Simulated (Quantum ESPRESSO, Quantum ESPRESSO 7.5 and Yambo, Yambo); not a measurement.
# Local fields in the dielectric function of AlN (P6_3mc)

Wanted: the dielectric function of AlN (P6_3mc), with cost.

Main program and level: Quantum ESPRESSO 7.5 and Yambo 5.3.0; PBE and many-body steps on it, plane waves.

The database entry behind the starting cell differs from later determinations by our own check (inner coordinate u about 0.002 short), so it need not match the best structure at ambient conditions.

### Step 1. Set-up

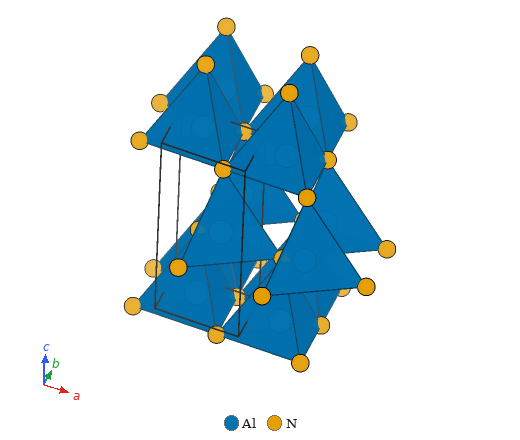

The cell as given, slightly off an axis (aluminium blue, nitrogen orange). 2×2×1 cells are drawn. Some periodic images of atoms are drawn too.

Coordinates:

```cif
data_structure
_symmetry_space_group_name_H-M 'P6_3mc'
_symmetry_Int_Tables_number 186
_cell_length_a 3.1130
_cell_length_b 3.1130
_cell_length_c 4.9810
_cell_angle_alpha 90.000
_cell_angle_beta 90.000
_cell_angle_gamma 120.000
_cell_volume 41.80
loop_
_atom_site_label
_atom_site_type_symbol
_atom_site_symmetry_multiplicity
_atom_site_Wyckoff_symbol
_atom_site_fract_x
_atom_site_fract_y
_atom_site_fract_z
_atom_site_occupancy
Al1 Al 2 b 0.33333 0.66667 0.00000 1
N1 N 2 b 0.33333 0.66667 0.38000 1
```

The cell and positions come from the Crystallography Open Database and are kept as given unless a step says otherwise.

### Step 2. Empty states on the mesh, 6×6×4 mesh, 46 bands

This step: Quantum ESPRESSO 7.5; DFT, PBE, plane waves, norm-conserving pseudopotentials.

The sums over transitions need many empty states on a uniform mesh; this step solves for them.

Input file pw.in:

```
&control
  calculation = 'nscf'
  prefix = 'x'
  outdir = 'o'
  pseudo_dir = 'pseudo'
/
&system
  ibrav = 0
  nat = 4
  ntyp = 2
  ecutwfc = 72.0
  nbnd = 46
  force_symmorphic = .true.
/
&electrons
  conv_thr = 1e-9
  electron_maxstep = 80
  diago_full_acc = .true.
  diago_thr_init = 5e-6
/
ATOMIC_SPECIES
  Al 26.982 Al.upf
  N 14.007 N.upf
CELL_PARAMETERS angstrom
  3.1130000000 -0.0000000000 0.0000000000
  -1.5565000000 2.6959370820 0.0000000000
  0.0000000000 0.0000000000 4.9810000000
ATOMIC_POSITIONS crystal
  Al 0.3333333333 0.6666666667 0.0000000000
  Al 0.6666666667 0.3333333333 0.5000000000
  N 0.3333333333 0.6666666667 0.3800000000
  N 0.6666666667 0.3333333333 0.8800000000
K_POINTS automatic
  6 6 4 0 0 0
```

The run is started by

```sh
> OMP_NUM_THREADS=1 mpirun -n 4 pw.x -nk 4 -in pw.in > pw.out
```

Output:

```text
Program PWSCF v.7.5 starts

     This program is part of the open-source Quantum ESPRESSO suite
     for quantum simulation of materials; please cite
         "P. Giannozzi et al., J. Phys.:Condens. Matter 21 395502 (2009);
         "P. Giannozzi et al., J. Phys.:Condens. Matter 29 465901 (2017);
         "P. Giannozzi et al., J. Chem. Phys. 152 154105 (2020);
     in publications or presentations arising from this work. More details at

     Atomic positions and unit cell read from directory:
     o/x.save/

     Message from routine setup:
[...]
k = 0.0000 0.0000-0.3125 (  2858 PWs)   bands (ev):

[...]
29.0651  29.0651  31.9415  31.9415  36.7046  36.7046  40.9822  40.9822
    40.9847  40.9847  40.9847  40.9847  48.3752  48.3752  48.3752  48.3752
    52.7050  52.7050  52.7050  52.7050  53.5576  53.5576

          k = 0.0000 0.1925 0.0000 (  2896 PWs)   bands (ev):

     [... further k-points ...]

     highest occupied, lowest unoccupied level (ev):     7.1067   11.3272

     XML data file, pseudopotentials, collected wavefunctions

=------------------------------------------------------------------------------=
   JOB DONE.
=------------------------------------------------------------------------------=
```

Wall time 5.6 s (4 MPI ranks of Arm Neoverse V1, shared host); peak memory 0.23 GiB; 22 s of CPU time.

This step gave:

```yaml
gap: 4.221 eV
k_of_the_valence_top: 0, 0, 0
k_of_the_conduction_bottom: 0, 0, 0
least_direct_gap: 4.221 eV
k_points_computed: 24
lowest_point_of_the_top_converged_band_above_the_valence_top: 43.94 eV
```

On this mesh the gap is 4.221 eV.

The density comes from a self-consistent run that is not shown.

### Step 3. Conversion and set-up

This step: Yambo 5.3.0; conversion and set-up on PBE, plane waves, norm-conserving pseudopotentials.

The states are converted to the many-body program's format and the q mesh is built.

The run is started by

```sh
> (cd o/x.save; p2y > p2y.log; mv SAVE ../..); yambo > setup.log
```

Output:

```text
 Yambo, version 5.3.0

 [02] CORE Variables Setup
 =========================

  [02.01] Unit cells
  ==================

  Cell kind             :  HCP
  Atoms in the cell     :  Al  N
  number of Al atoms    :  2
  number of N  atoms    :  2

  List of atomic masses
  Mass of Al    :  26.98200
  Mass of N     :  14.00700

  List of atomic coordinates    : [cc]
  Al1       : -0.29414E-09   3.3964       0.0000      order 1
  Al2       :  2.941359  1.698194  4.706363  order 2
  N1       : -0.29414E-09   3.3964       3.5768      order 3
[...]
Q [ 1]         [rlu]:  0.000000  0.000000  0.000000
 Q [ 2]         [rlu]:  0.000000  0.000000  0.250000
 Q [ 3]         [rlu]:  0.000000  0.000000 -0.500000
[...]
Q [ 8]         [rlu]: -0.40821E-19  0.33333      0.25000
 Q [ 9]         [rlu]: -0.40821E-19  0.33333     -0.50000
 Q [10]         [rlu]:  0.61232E-19 -0.50000       0.0000
     [... 12 further rows ...]
 Q [23]         [rlu]:  0.40821E-19 -0.33333      0.25000
 Q [24]         [rlu]: -0.166667 -0.333333  0.250000

  [03.01] X indexes
  =================

   [03.01.01] Sigma indexes
   ========================

 [06] Game Over & Game summary
```

### Step 4. RPA response with local fields

The response function is computed on a frequency grid, with local fields up to the given cutoff.

This step: RPA response with local fields on PBE, plane waves, norm-conserving pseudopotentials.

Input file optics1.in:

```
optics
chi
dipoles
Chimod= "HARTREE"
% QpntsRXd
 1 | 4 |
%
% BndsRnXd
 1 | 46 |
%
NGsBlkXd= 3 Ry
% EnRngeXd
 0 | 30 | eV
%
% DmRngeXd
 0.2 | 0.2 | eV
%
ETStpsXd= 301
% LongDrXd
 1 | 0 | 0 |
%
```

The run is started by

```sh
> OMP_NUM_THREADS=1 mpirun -n 4 yambo -F optics1.in -J optics1 -C optics1 > optics1.log
```

Output:

```text
 Yambo, version 5.3.0

 [02] CORE Variables Setup
 =========================

  [... cell, symmetries and grids as in the set-up ...]

  [02.05] Energies & Occupations
  ==============================

  [X] === General ===
  [X] Electronic Temperature                        :  0.000000  0.000000 [eV K]
  [X] Bosonic    Temperature                        :  0.000000  0.000000 [eV K]
  [X] Finite Temperature mode                       : no
  [X] El. density                                   :  0.38275E+24 [cm-3]
  [X] Fermi Level                                   :  7.106664 [eV]

  [X] === Gaps and Widths ===
  [X] Conduction Band Min                           :  4.220509 [eV]
  [X] Valence Band Max                              :  0.000000 [eV]
  [X] Filled Bands                                  :   8
  [X] Empty Bands                                   :    9   46
  [X] Direct Gap                                    :  4.220509 [eV]
  [X] Direct Gap localized at k                     :  1
  [X] Indirect Gap                                  :  4.220509 [eV]
  [X] Indirect Gap between kpts                     :  1  1
  [X] Last valence band width                       :  2.371270 [eV]
  [X] 1st conduction band width                     :  3.218767 [eV]

 [03] Transferred momenta grid and indexing
 ==========================================

 IBZ Q-points                                      :  24
 BZ  Q-points                                      :  144

 K/Q-points units:
 rlu = crystal or reduced units; cc = cartesian coordinates; iku = interal k-units

 Q [ 1]         [rlu]:  0.000000  0.000000  0.000000
 Q [ 2]         [rlu]:  0.000000  0.000000  0.250000
 Q [ 3]         [rlu]:  0.000000  0.000000 -0.500000
 Q [ 4]         [rlu]: -0.20411E-19  0.16667       0.0000
 Q [ 5]         [rlu]: -0.20411E-19  0.16667      0.25000
 Q [ 6]         [rlu]: -0.20411E-19  0.16667     -0.50000
 Q [ 7]         [rlu]: -0.40821E-19  0.33333       0.0000
 Q [ 8]         [rlu]: -0.40821E-19  0.33333      0.25000
 Q [ 9]         [rlu]: -0.40821E-19  0.33333     -0.50000
 Q [10]         [rlu]:  0.61232E-19 -0.50000       0.0000
     [... 12 further rows ...]
 Q [23]         [rlu]:  0.40821E-19 -0.33333      0.25000
 Q [24]         [rlu]: -0.166667 -0.333333  0.250000

 [04] Dipoles
 ============

  [04.01] Setup: observables and procedures
  =========================================

  [WARNING] [x,Vnl] slows the Dipoles computation. To neglect it rename the ns.kb_pp file

  [WARNING] [r,Vnl^pseudo] included in position and velocity dipoles.

  [WARNING] In case H contains other non local terms, these are neglected

 [05] Optics
 ===========

 [08] Game Over & Game summary
```

This step gave:

- ε at zero frequency: 4.292
- the same without local fields: 4.591
- loss peak: 20.5 eV

The static value is 4.29.

The ε₂ has structure finer than the step of the table below, so its rows give means over 1 eV, whole bins alone (the curve runs from 0 to 30 eV). Peaks (eV: height): HARTREE 7.7: 8.05, 10.2: 4.65, 12.8: 4.81; no local fields 7.7: 8.58, 10.8: 6.56, 12.0: 5.64.

Broadening 0.2 eV; field along x. Table of ε₂ by energy; means over each step:

```tsv
energy (eV)	HARTREE	no local fields
1	0.0772	0.0857
2	0.0918	0.101
3	0.131	0.141
4	0.448	0.445
5	0.858	0.854
6	2.88	2.92
7	5.79	6.44
8	6.74	7.30
9	4.48	5.01
10	3.84	4.72
11	3.88	5.28
12	3.82	5.10
13	4.24	4.52
14	3.02	2.81
15	2.45	2.00
16	1.54	1.23
17	0.995	0.854
18	0.812	0.660
19	0.513	0.442
20	0.414	0.363
21	0.367	0.348
22	0.303	0.287
23	0.254	0.261
24	0.280	0.292
25	0.272	0.301
26	0.271	0.312
27	0.256	0.317
28	0.254	0.307
29	0.222	0.259
```

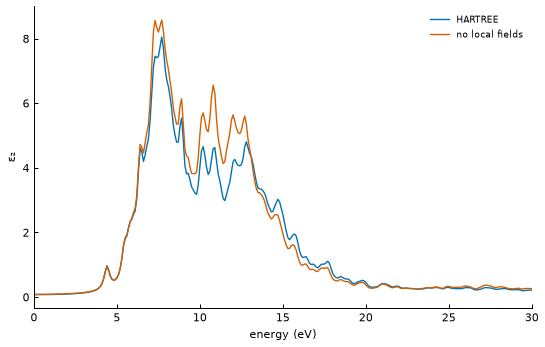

ε₂ against energy.

The loss function, HARTREE has structure finer than the step of the table below, so its rows give means over 2 eV, whole bins alone (the curve runs from 0 to 30 eV). Peaks (eV: height): 20.5: 3.25, 21.6: 2.94.

Broadening 0.2 eV; field along x. The loss function, HARTREE by energy loss; means over each step:

```tsv
energy loss (eV)	loss function, HARTREE
2	0.00459
4	0.0132
6	0.0459
8	0.136
10	0.227
12	0.246
14	0.288
16	0.425
18	0.837
20	2.19
22	2.50
24	1.29
26	0.909
28	0.731
```

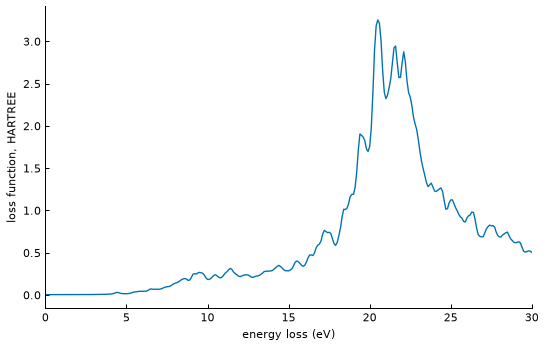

Loss function, HARTREE against energy loss.

The Im eps has structure finer than the step of the table below, so its rows give means over 1 eV, whole bins alone (the curve runs from 0 to 30 eV). Peaks (eV: height): HARTREE 7.3: 8.49, 9.7: 5.93, 10.3: 5.59, 13.1: 4.48; no local fields 7.2: 9.18, 9.7: 7.17, 10.3: 6.84, 11.8: 5.36.

Broadening 0.2 eV; momentum transfer q number 2. The Im eps by energy; means over each step:

```tsv
energy (eV)	HARTREE	no local fields
1	0.0681	0.0776
2	0.0791	0.0899
3	0.104	0.118
4	0.170	0.191
5	0.617	0.670
6	2.47	2.72
7	6.09	6.70
8	4.49	4.97
9	4.20	4.84
10	5.15	6.30
11	3.42	4.14
12	3.92	4.98
13	4.27	4.37
14	2.72	2.61
15	2.27	2.04
16	1.83	1.48
17	1.06	0.929
18	0.886	0.791
19	0.559	0.494
20	0.472	0.455
21	0.502	0.490
22	0.498	0.467
23	0.332	0.301
24	0.291	0.288
25	0.283	0.315
26	0.257	0.310
27	0.217	0.280
28	0.236	0.262
29	0.200	0.242
```

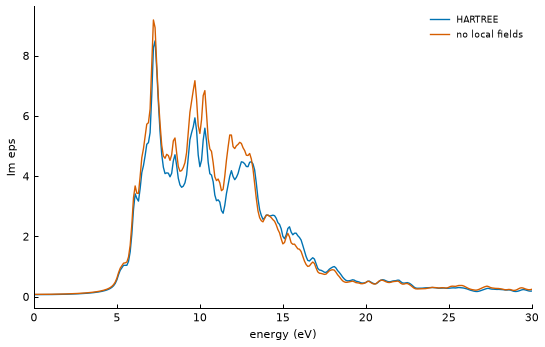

Im eps, plotted against energy.

The -Im 1/eps, HARTREE has structure finer than the step of the table below, so its rows give means over 2.5 eV, whole bins alone (the curve runs from 0 to 30 eV). Peaks (eV: height): 20.50: 2.31, 22.90: 2.92.

Broadening 0.2 eV; momentum transfer q number 2. Table of -Im 1/eps, HARTREE by energy loss; means over each step:

```tsv
energy loss (eV)	-Im 1/eps, HARTREE
2.5	0.00481
5.0	0.0194
7.5	0.126
10.0	0.202
12.5	0.242
15.0	0.381
17.5	0.727
20.0	1.84
22.5	2.09
25.0	1.34
27.5	0.732
```

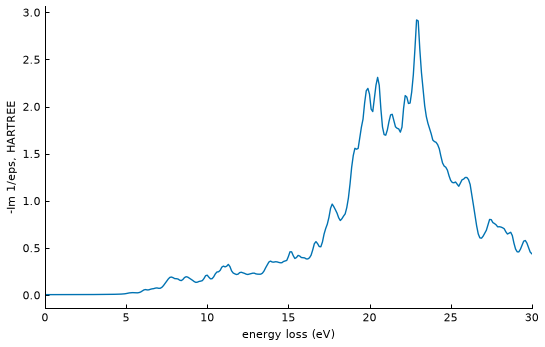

-Im 1/eps, HARTREE against energy loss.

The Im eps has structure finer than the step of the table below, so its rows give means over 1 eV, whole bins alone (the curve runs from 0 to 30 eV). Peaks (eV: height): HARTREE 7.8: 3.71, 9.7: 4.89, 10.7: 5.17, 11.8: 3.83, 12.7: 4.27, 13.8: 4.33; no local fields 7.7: 4.38, 9.6: 5.91, 10.6: 6.22, 12.7: 5.23.

Broadening 0.2 eV; momentum transfer q number 3. Im eps against energy; means over each step:

```tsv
energy (eV)	HARTREE	no local fields
1	0.0426	0.0526
2	0.0475	0.0588
3	0.0576	0.0715
4	0.0782	0.0980
5	0.131	0.167
6	0.535	0.755
7	2.07	2.66
8	3.29	4.00
9	3.17	4.26
10	4.40	5.58
11	4.30	4.82
12	3.37	3.97
13	3.94	4.55
14	3.64	3.21
15	2.35	2.04
16	1.69	1.45
17	1.48	1.38
18	1.20	1.08
19	0.782	0.714
20	0.688	0.691
21	0.743	0.728
22	0.636	0.610
23	0.493	0.446
24	0.336	0.335
25	0.380	0.431
26	0.290	0.350
27	0.283	0.375
28	0.310	0.360
29	0.284	0.320
```

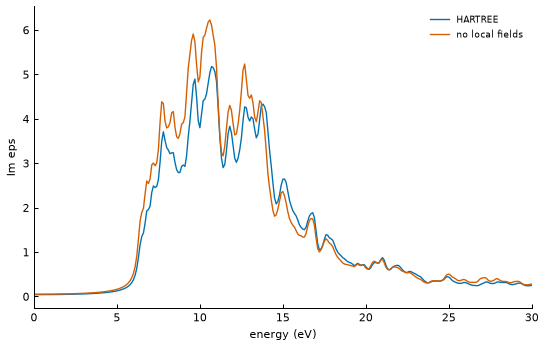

Im eps, plotted against energy.

### Step 5. Independent-particle response

This step: independent-particle response on PBE, plane waves, norm-conserving pseudopotentials.

Input file optics2.in:

```
optics
chi
dipoles
Chimod= "IP"
% QpntsRXd
 1 | 1 |
%
% BndsRnXd
 1 | 46 |
%
NGsBlkXd= 1 RL
% EnRngeXd
 0 | 30 | eV
%
% DmRngeXd
 0.2 | 0.2 | eV
%
ETStpsXd= 301
% LongDrXd
 1 | 0 | 0 |
%
```

The run is started by

```sh
> OMP_NUM_THREADS=1 mpirun -n 4 yambo -F optics2.in -J optics2 -C optics2 > optics2.log
```

Output:

```text
 Yambo, version 5.3.0

 [02] CORE Variables Setup
 =========================

  [... cell, symmetries and grids as in the set-up ...]

  [02.05] Energies & Occupations
  ==============================

  [X] === General ===
  [X] Electronic Temperature                        :  0.000000  0.000000 [eV K]
  [X] Bosonic    Temperature                        :  0.000000  0.000000 [eV K]
  [X] Finite Temperature mode                       : no
  [X] El. density                                   :  0.38275E+24 [cm-3]
  [X] Fermi Level                                   :  7.106664 [eV]

  [X] === Gaps and Widths ===
  [X] Conduction Band Min                           :  4.220509 [eV]
  [X] Valence Band Max                              :  0.000000 [eV]
  [X] Filled Bands                                  :   8
  [X] Empty Bands                                   :    9   46
  [X] Direct Gap                                    :  4.220509 [eV]
  [X] Direct Gap localized at k                     :  1
  [X] Indirect Gap                                  :  4.220509 [eV]
  [X] Indirect Gap between kpts                     :  1  1
  [X] Last valence band width                       :  2.371270 [eV]
  [X] 1st conduction band width                     :  3.218767 [eV]

 [03] Transferred momenta grid and indexing
 ==========================================

 IBZ Q-points                                      :  24
 BZ  Q-points                                      :  144

 K/Q-points units:
 rlu = crystal or reduced units; cc = cartesian coordinates; iku = interal k-units

 Q [ 1]         [rlu]:  0.000000  0.000000  0.000000
 Q [ 2]         [rlu]:  0.000000  0.000000  0.250000
 Q [ 3]         [rlu]:  0.000000  0.000000 -0.500000
[...]
Q [ 8]         [rlu]: -0.40821E-19  0.33333      0.25000
 Q [ 9]         [rlu]: -0.40821E-19  0.33333     -0.50000
 Q [10]         [rlu]:  0.61232E-19 -0.50000       0.0000
     [... 12 further rows ...]
 Q [23]         [rlu]:  0.40821E-19 -0.33333      0.25000
 Q [24]         [rlu]: -0.166667 -0.333333  0.250000

 [04] Dipoles
 ============

  [04.01] Setup: observables and procedures
  =========================================

  [WARNING] [x,Vnl] slows the Dipoles computation. To neglect it rename the ns.kb_pp file

  [WARNING] [r,Vnl^pseudo] included in position and velocity dipoles.

  [WARNING] In case H contains other non local terms, these are neglected

 [05] Optics
 ===========

 [08] Game Over & Game summary
```

Numbers from this step:

| Item | Value |
| --- | --- |
| ε at zero frequency | 4.591 |
| loss peak | 20.5 eV |

The static value is 4.59.

### Step 6. RPA response with local fields

This step: RPA response with local fields on PBE, plane waves, norm-conserving pseudopotentials.

Input file optics3.in:

```
optics
chi
dipoles
Chimod= "HARTREE"
% QpntsRXd
 1 | 1 |
%
% BndsRnXd
 1 | 46 |
%
NGsBlkXd= 3 Ry
% EnRngeXd
 0 | 30 | eV
%
% DmRngeXd
 0.2 | 0.2 | eV
%
ETStpsXd= 301
% LongDrXd
 0 | 0 | 1 |
%
```

The run is started by

```sh
> OMP_NUM_THREADS=1 mpirun -n 4 yambo -F optics3.in -J optics3 -C optics3 > optics3.log
```

Output:

```text
 Yambo, version 5.3.0

 [02] CORE Variables Setup
 =========================

  [... cell, symmetries and grids as in the set-up ...]

  [02.05] Energies & Occupations
  ==============================

  [X] === General ===
  [X] Electronic Temperature                        :  0.000000  0.000000 [eV K]
  [X] Bosonic    Temperature                        :  0.000000  0.000000 [eV K]
  [X] Finite Temperature mode                       : no
  [X] El. density                                   :  0.38275E+24 [cm-3]
  [X] Fermi Level                                   :  7.106664 [eV]

  [X] === Gaps and Widths ===
  [X] Conduction Band Min                           :  4.220509 [eV]
  [X] Valence Band Max                              :  0.000000 [eV]
  [X] Filled Bands                                  :   8
  [X] Empty Bands                                   :    9   46
  [X] Direct Gap                                    :  4.220509 [eV]
  [X] Direct Gap localized at k                     :  1
  [X] Indirect Gap                                  :  4.220509 [eV]
  [X] Indirect Gap between kpts                     :  1  1
  [X] Last valence band width                       :  2.371270 [eV]
  [X] 1st conduction band width                     :  3.218767 [eV]

 [03] Transferred momenta grid and indexing
 ==========================================

 IBZ Q-points                                      :  24
 BZ  Q-points                                      :  144

 K/Q-points units:
 rlu = crystal or reduced units; cc = cartesian coordinates; iku = interal k-units

 Q [ 1]         [rlu]:  0.000000  0.000000  0.000000
 Q [ 2]         [rlu]:  0.000000  0.000000  0.250000
 Q [ 3]         [rlu]:  0.000000  0.000000 -0.500000
[...]
Q [ 8]         [rlu]: -0.40821E-19  0.33333      0.25000
 Q [ 9]         [rlu]: -0.40821E-19  0.33333     -0.50000
 Q [10]         [rlu]:  0.61232E-19 -0.50000       0.0000
     [... 12 further rows ...]
 Q [23]         [rlu]:  0.40821E-19 -0.33333      0.25000
 Q [24]         [rlu]: -0.166667 -0.333333  0.250000

 [04] Dipoles
 ============

  [04.01] Setup: observables and procedures
  =========================================

  [WARNING] [x,Vnl] slows the Dipoles computation. To neglect it rename the ns.kb_pp file

  [WARNING] [r,Vnl^pseudo] included in position and velocity dipoles.

  [WARNING] In case H contains other non local terms, these are neglected

 [05] Optics
 ===========

 [08] Game Over & Game summary
```

This step gave:

| Quantity | Value |
| --- | --- |
| ε at zero frequency | 4.444 |
| the same without local fields | 4.721 |
| loss peak | 23 eV |

The static value is 4.44.

The ε₂ has structure finer than the step of the table below, so its rows give means over 1 eV, whole bins alone (the curve runs from 0 to 30 eV). Peaks (eV: height): HARTREE 6.5: 8.21, 7.2: 9.64, 10.3: 5.91, 12.2: 4.96; no local fields 6.5: 8.36, 7.2: 10.7, 10.3: 7.31, 12.0: 6.30.

Broadening 0.2 eV; field along z. ε₂ against energy; means over each step:

```tsv
energy (eV)	HARTREE	no local fields
1	0.0837	0.0918
2	0.101	0.110
3	0.150	0.160
4	0.553	0.548
5	0.752	0.771
6	4.03	4.19
7	7.77	8.30
8	4.95	5.35
9	3.77	4.21
10	5.16	6.36
11	3.11	4.12
12	4.33	5.55
13	4.21	4.16
14	2.53	2.42
15	2.15	1.94
16	1.68	1.35
17	1.02	0.863
18	0.764	0.657
19	0.435	0.378
20	0.480	0.445
21	0.410	0.391
22	0.444	0.425
23	0.294	0.257
24	0.254	0.252
25	0.274	0.314
26	0.222	0.269
27	0.227	0.268
28	0.197	0.227
29	0.193	0.228
```

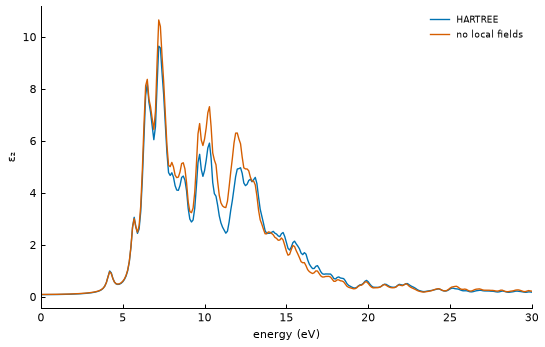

ε₂ against energy.

### Step 7. RPA response with local fields, scissors 1.336 eV

Input file optics5.in:

```
optics
chi
dipoles
Chimod= "HARTREE"
% QpntsRXd
 1 | 1 |
%
% BndsRnXd
 1 | 46 |
%
NGsBlkXd= 3 Ry
% EnRngeXd
 0 | 20 | eV
%
% DmRngeXd
 0.15 | 0.15 | eV
%
ETStpsXd= 201
% LongDrXd
 1 | 0 | 0 |
%
% XfnQP_E
 1.336 | 1.0 | 1.0 |
%
```

The run is started by

```sh
> OMP_NUM_THREADS=1 mpirun -n 4 yambo -F optics5.in -J optics5 -C optics5 > optics5.log
```

Output:

```text
 Yambo, version 5.3.0

 [02] CORE Variables Setup
 =========================

  [... cell, symmetries and grids as in the set-up ...]

  [02.05] Energies & Occupations
  ==============================

  [X] === General ===
  [X] Electronic Temperature                        :  0.000000  0.000000 [eV K]
  [X] Bosonic    Temperature                        :  0.000000  0.000000 [eV K]
  [X] Finite Temperature mode                       : no
  [X] El. density                                   :  0.38275E+24 [cm-3]
[...]
Eqp @ K [ 8]
[...]
Eqp @ K [ 9]
[...]
[... 5 further rows ...]
    7.00708   7.97737  10.13598  11.49015  12.56374  13.29966  13.72844  15.49034
    7.17924   8.42185  10.09064  11.09104  12.25792  13.06916  14.06784  16.01786

 [05] Dipoles
 ============

  [05.01] Setup: observables and procedures
  =========================================

  [WARNING] [x,Vnl] slows the Dipoles computation. To neglect it rename the ns.kb_pp file

  [WARNING] [r,Vnl^pseudo] included in position and velocity dipoles.

  [WARNING] In case H contains other non local terms, these are neglected

 [06] Optics
 ===========

 [09] Game Over & Game summary
```

This step gave:

| Item | Value |
| --- | --- |
| ε at zero frequency | 3.876 |
| the same without local fields | 4.127 |

The static value is 3.88.

(Part 1 of 2 ends here.)

[Paths, hosts, dates, memory and timing lines, banners, echoed tables and standing remarks are left out of the program output.]

[Logs are printed without paths, hosts, clocks, repeated set-up lines and the standing remarks that a program may print on its own settings, such as how far it seeks lower states.]

[Runs of the session that timed out or met a known fault of the program may be left out.]

[Hosts, paths, dates, database ids (printed as entryN), source tags and the programs' standing remarks are cut or masked in the printed files.]
